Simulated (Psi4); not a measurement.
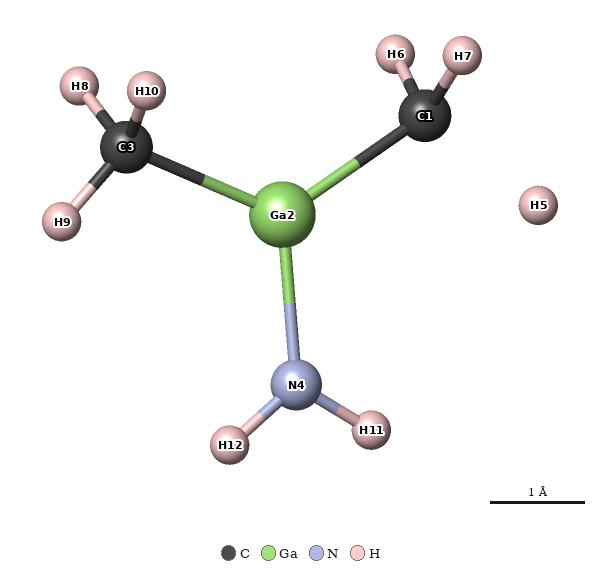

**Figure 1.** The input geometry (ball-and-stick view, seen at a tilt; atoms are numbered from 1 in the order of the input). Sticks mark near contacts.

## C2H8GaN: single-point calculation (part 1 of 2)

The run: single-point calculation of C2H8GaN. Method and program: B3LYP/def2-SVP, UKS, dispersion D3(BJ) (Psi4 1.11).

**The input (c2h8gan.inp)**
```
memory 1600 MB

molecule {
  0 1
  C
  Ga 1 R2
  C 2 R3 1 A3
  N 2 R4 3 A4 1 D4
  H 1 R5 2 A5 4 D5
  H 1 R6 5 A6 2 D6
  H 1 R7 6 A7 5 D7
  H 3 R8 2 A8 4 D8
  H 3 R9 8 A9 2 D9
  H 3 R10 9 A10 8 D10
  H 4 R11 2 A11 3 D11
  H 4 R12 11 A12 2 D12

  R2 = 1.96663
  R3 = 1.966627
  A3 = 126.07114
  R4 = 1.824013
  A4 = 116.96711
  D4 = 179.97346
  R5 = 1.6367
  A5 = 111.75146
  D5 = -0.5317
  R6 = 1.09303
  A6 = 108.30615
  D6 = -122.04914
  R7 = 1.092955
  A7 = 107.10016
  D7 = 116.64233
  R8 = 1.09294
  A8 = 110.63891
  D8 = -121.53263
  R9 = 1.091216
  A9 = 108.3252
  D9 = -122.81005
  R10 = 1.093039
  A10 = 108.29624
  D10 = 115.83953
  R11 = 1.005833
  A11 = 124.23807
  D11 = 179.94358
  R12 = 1.005855
  A12 = 111.51434
  D12 = 179.81067
  symmetry c1
}

set basis def2-SVP
set reference uks
set guess_mix true

set reference uhf
set stability_analysis follow
set max_attempts 5
energy("scf")
set reference uks
set stability_analysis none
set guess read
set guess_mix false

E, wfn = energy("b3lyp-d3bj2b", return_wfn=True)
print_variables()
```

Command:
```bash
psi4 -i c2h8gan.inp -o c2h8gan.out -n 1
```

**Output**
```
Psi4 1.11 release

   => Loading Basis Set <=

    Name: DEF2-SVP
    Role: ORBITAL
    Keyword: BASIS

         ---------------------------------------------------------
                                   SCF
                              UHF Reference
                        1 Threads,   1525 MiB Core
         ---------------------------------------------------------

  ==> Geometry <==

    Molecular point group: c1
    Full point group: C1

    Geometry (in Angstrom), charge = 0, multiplicity = 1:

       Center              X                  Y                   Z               Mass
    ------------   -----------------  -----------------  -----------------  -----------------
         C            0.000130185692    -0.023305977535    -1.974444594356    12.000000000000
         GA           0.000130185692    -0.023305977535    -0.007814594356    68.925573500000
         C            0.000130185692    -1.612904151706     1.150114333428    12.000000000000
         N           -0.000622847327     1.602453860471     0.819184683901    14.003074004430
         H           -0.014680726446     1.496789009962    -2.580974689131     1.007825032230
         H            0.884742525824    -0.537646092377    -2.358670875147     1.007825032230
         H           -0.873521595002    -0.555503674786    -2.359215707039     1.007825032230
         H            0.872149925067    -2.238994617146     0.944906763328     1.007825032230
         H            0.012691613570    -1.343012782962     2.207352820366     1.007825032230
         H           -0.886110594798    -2.224591173530     0.962629609121     1.007825032230
         H            0.000137004626     2.483870547564     0.334618826429     1.007825032230
         H            0.001242254925     1.730012763054     1.816916876822     1.007825032230

  Running in c1 symmetry.

  Rotational constants: A =      0.18791  B =      0.15629  C =      0.08810 [cm^-1]
  Rotational constants: A =   5633.33554  B =   4685.45430  C =   2641.24737 [MHz]
  Nuclear repulsion =  275.190459253245422

  Charge       = 0
  Multiplicity = 1
  Electrons    = 58
  Nalpha       = 29
  Nbeta        = 29

  ==> Algorithm <==

  SCF Algorithm Type is DF.
  DIIS enabled.
  MOM disabled.
  Fractional occupation disabled.
  Guess Type is SAD.
  Energy threshold   = 1.00e-06
  Density threshold  = 1.00e-06
  Integral threshold = 1.00e-12

  ==> Primary Basis <==

  Basis Set: DEF2-SVP
    Blend: DEF2-SVP
    Number of shells: 54
    Number of basis functions: 114
    Number of Cartesian functions: 120
    Spherical Harmonics?: true
    Max angular momentum: 2

   => Loading Basis Set <=

    Name: (DEF2-SVP AUX)
    Role: JKFIT
    Keyword: DF_BASIS_SCF

  ==> Integral Setup <==

  DFHelper Memory: AOs need 0.066 GiB; user supplied 1.118 GiB.
  SCF_SUBTYPE=INCORE selected. In-core MEM_DF algorithm will be used.
  Using in-core AOs.

  ==> MemDFJK: Density-Fitted J/K Matrices <==

    J tasked:                   Yes
    K tasked:                   Yes
    wK tasked:                   No
    Memory [MiB]:              1144
    Algorithm:                 Core
    Schwarz Cutoff:           1E-12
    Mask sparsity (%):       2.5085
    Fitting Condition:        1E-10

   => Auxiliary Basis Set <=

  Basis Set: (DEF2-SVP AUX)
    Blend: DEF2-UNIVERSAL-JKFIT
    Number of shells: 183
    Number of basis functions: 637
    Number of Cartesian functions: 802
    Spherical Harmonics?: true
    Max angular momentum: 5

  Minimum eigenvalue in the overlap matrix is 1.3122617109E-02.
  Reciprocal condition number of the overlap matrix is 2.4509866483E-03.
    Using symmetric orthogonalization.

  ==> Pre-Iterations <==

  SCF Guess: Superposition of Atomic Densities via on-the-fly atomic UHF (no occupation information).

   -------------------------
    Irrep   Nso     Nmo
   -------------------------
     A        114     114
   -------------------------
    Total     114     114
   -------------------------

  ==> Iterations <==

                           Total Energy        Delta E     RMS |[F,P]|

   @DF-UHF iter SAD: -2052.69909758590347   -2.05270e+03   0.00000e+00
  Mixing beta HOMO/LUMO orbitals (29,30)
   @DF-UHF iter   1: -2056.15320656758240   -3.45411e+00   2.02750e-02 DIIS/ADIIS
   @DF-UHF iter   2: -2054.47369380809596    1.67951e+00   3.25297e-02 DIIS/ADIIS
   @DF-UHF iter   3: -2056.07162799296702   -1.59793e+00   2.08018e-02 DIIS/ADIIS
   @DF-UHF iter   4: -2057.66696294574012   -1.59533e+00   1.28278e-03 DIIS/ADIIS
   @DF-UHF iter   5: -2057.68460961502387   -1.76467e-02   5.36383e-04 DIIS/ADIIS
   @DF-UHF iter   6: -2057.68685928104060   -2.24967e-03   1.78311e-04 DIIS/ADIIS
   @DF-UHF iter   7: -2057.68731873596516   -4.59455e-04   5.34442e-05 DIIS
   @DF-UHF iter   8: -2057.68739150680858   -7.27708e-05   2.63658e-05 DIIS
   @DF-UHF iter   9: -2057.68740787502838   -1.63682e-05   1.31834e-05 DIIS
   @DF-UHF iter  10: -2057.68741416469629   -6.28967e-06   4.83455e-06 DIIS
   @DF-UHF iter  11: -2057.68741501184195   -8.47146e-07   1.72520e-06 DIIS
   @DF-UHF iter  12: -2057.68741509613801   -8.42961e-08   6.60195e-07 DIIS
  Energy and wave function converged.

    Wavefunction stable under totally symmetric rotations.
    Lowest totally symmetric eigenvalue: 0.009484
    Lowest UHF->UHF stability eigenvalues:
       A 0.009484

    Stability analysis over.

  ==> Post-Iterations <==

   @Spin Contamination Metric:   2.485747597E-06
   @S^2 Expected:                0.000000000E+00
   @S^2 Observed:                2.485747597E-06
   @S   Expected:                0.000000000E+00
   @S   Observed:                0.000000000E+00

    Orbital Energies [Eh]
    ---------------------

    Alpha Occupied:

       1A   -378.754134     2A    -48.123573     3A    -42.466120
       4A    -42.462192     5A    -42.462066     6A    -15.513819
       7A    -11.250961     8A    -11.205528     9A     -6.365358
      10A     -4.464715    11A     -4.458290    12A     -4.457325
      13A     -1.183394    14A     -1.173688    15A     -1.173475
      16A     -1.171016    17A     -1.169158    18A     -1.061262
      19A     -0.909023    20A     -0.878383    21A     -0.622330
      22A     -0.582717    23A     -0.552470    24A     -0.543161
      25A     -0.539107    26A     -0.448477    27A     -0.442867
      28A     -0.380365    29A     -0.378251

    Alpha Virtual:

      30A      0.112164    31A      0.115243    32A      0.157473
      33A      0.195889    34A      0.205393    35A      0.247347
      36A      0.253509    37A      0.277681    38A      0.281421
      39A      0.294903    40A      0.305071    41A      0.321915
      42A      0.346634    43A      0.462015    44A      0.523366
      45A      0.531517    46A      0.548342    47A      0.606829
      48A      0.618999    49A      0.640092    50A      0.707720
      51A      0.717438    52A      0.749749    53A      0.793244
      54A      0.801998    55A      0.834982    56A      0.877441
      57A      0.885344    58A      0.916138    59A      0.927236
      60A      0.931718    61A      0.940959    62A      0.953040
      63A      1.004552    64A      1.060799    65A      1.094524
      66A      1.107419    67A      1.136211    68A      1.163737
      69A      1.249422    70A      1.256643    71A      1.515076
      72A      1.545072    73A      1.580314    74A      1.630078
      75A      1.664164    76A      1.706209    77A      1.736562
      78A      1.818320    79A      1.927420    80A      1.929648
      81A      1.996204    82A      2.027392    83A      2.047058
      84A      2.049556    85A      2.071662    86A      2.140048
      87A      2.176920    88A      2.215928    89A      2.255584
      90A      2.297211    91A      2.358356    92A      2.460451
      93A      2.465391    94A      2.493557    95A      2.496330
      96A      2.499790    97A      2.556305    98A      2.568705
      99A      2.629956   100A      2.711824   101A      2.750277
     102A      2.770279   103A      2.775897   104A      2.814446
     105A      2.847407   106A      2.982177   107A      3.068960
     108A      3.141778   109A      3.273146   110A      3.291220
     111A      3.296635   112A      3.300901   113A      3.526585
     114A      3.758186

    Beta Occupied:

       1A   -378.754134     2A    -48.123572     3A    -42.466119
       4A    -42.462192     5A    -42.462066     6A    -15.513813
       7A    -11.250994     8A    -11.205535     9A     -6.365357
      10A     -4.464715    11A     -4.458291    12A     -4.457324
      13A     -1.183392    14A     -1.173687    15A     -1.173473
      16A     -1.171015    17A     -1.169161    18A     -1.061252
      19A     -0.909040    20A     -0.878484    21A     -0.622326
      22A     -0.582719    23A     -0.552491    24A     -0.543167
      25A     -0.539113    26A     -0.448470    27A     -0.442882
      28A     -0.380341    29A     -0.378225

    Beta Virtual:

      30A      0.112171    31A      0.115245    32A      0.157484
      33A      0.195857    34A      0.205397    35A      0.247337
      36A      0.253504    37A      0.277680    38A      0.281412
      39A      0.294901    40A      0.305049    41A      0.321901
      42A      0.346626    43A      0.462011    44A      0.523366
      45A      0.531517    46A      0.548330    47A      0.606824
      48A      0.619067    49A      0.640075    50A      0.707826
      51A      0.717433    52A      0.749744    53A      0.793231
      54A      0.801995    55A      0.834965    56A      0.877406
      57A      0.885338    58A      0.916062    59A      0.927226
      60A      0.931696    61A      0.940949    62A      0.953033
      63A      1.004551    64A      1.060789    65A      1.094516
      66A      1.107434    67A      1.136208    68A      1.163736
      69A      1.249420    70A      1.256642    71A      1.515071
      72A      1.545041    73A      1.580310    74A      1.630073
      75A      1.664208    76A      1.706262    77A      1.736694
      78A      1.818319    79A      1.927496    80A      1.929650
      81A      1.996243    82A      2.027386    83A      2.047060
      84A      2.049561    85A      2.071659    86A      2.140049
      87A      2.176899    88A      2.215910    89A      2.255574
      90A      2.297202    91A      2.358358    92A      2.460412
      93A      2.465398    94A      2.493551    95A      2.496330
      96A      2.499790    97A      2.556291    98A      2.568677
      99A      2.629944   100A      2.711793   101A      2.750270
     102A      2.770274   103A      2.775892   104A      2.814437
     105A      2.847415   106A      2.982185   107A      3.068956
     108A      3.141758   109A      3.273149   110A      3.291206
     111A      3.296623   112A      3.300897   113A      3.526589
     114A      3.758188

    Final Occupation by Irrep:
              A
    DOCC [    29 ]
    SOCC [     0 ]
    NA   [    29 ]
    NB   [    29 ]

  @DF-UHF Final Energy: -2057.68741509613801

   => Energetics <=

    Nuclear Repulsion Energy =            275.1904592532454217
    One-Electron Energy =               -3415.3694404756570293
    Two-Electron Energy =                1082.4915661262732556
    Total Energy =                      -2057.6874150961384657

  UHF NO Occupations:
  HONO-2 :   27  A 2.0000000
  HONO-1 :   28  A 2.0000000
  HONO-0 :   29  A 1.9999988
  LUNO+0 :   30  A 0.0000012
  LUNO+1 :   31  A 0.0000000
  LUNO+2 :   32  A 0.0000000
  LUNO+3 :   33  A 0.0000000

Computation Completed

Properties will be evaluated at   0.000000,   0.000000,   0.000000 [a0]

Properties computed using the SCF density matrix

 Multipole Moments:

 ------------------------------------------------------------------------------------
     Multipole            Electronic (a.u.)      Nuclear  (a.u.)        Total (a.u.)
 ------------------------------------------------------------------------------------

 L = 1.  Multiply by 2.5417464519 to convert [e a0] to [Debye]
 Dipole X            :          0.0083548           -0.0039902            0.0043645
 Dipole Y            :          0.7755632           -0.9668691           -0.1913059
 Dipole Z            :          1.1538767           -0.9191204            0.2347563
 Magnitude           :                                                    0.3028655

 ------------------------------------------------------------------------------------

	total time  =          6 seconds =       0.10 minutes

   => Loading Basis Set <=

    Name: DEF2-SVP
    Role: ORBITAL
    Keyword: BASIS

   => B3LYP-D3(BJ): Empirical Dispersion <=

        s6 =       1.000000
        s8 =       1.988900
        a1 =       0.398100
        a2 =       4.421100

         ---------------------------------------------------------
                                   SCF
                              UKS Reference
                        1 Threads,   1525 MiB Core
         ---------------------------------------------------------

  ==> Geometry <==

    Molecular point group: c1
    Full point group: C1

    Geometry (in Angstrom), charge = 0, multiplicity = 1:
```

Timing: the Psi4 run behind this (12 atoms in its input) needed 22 s of wall time on one thread of Intel Xeon Platinum 8259CL (Skylake/Cascade Lake). The host was shared with other jobs.
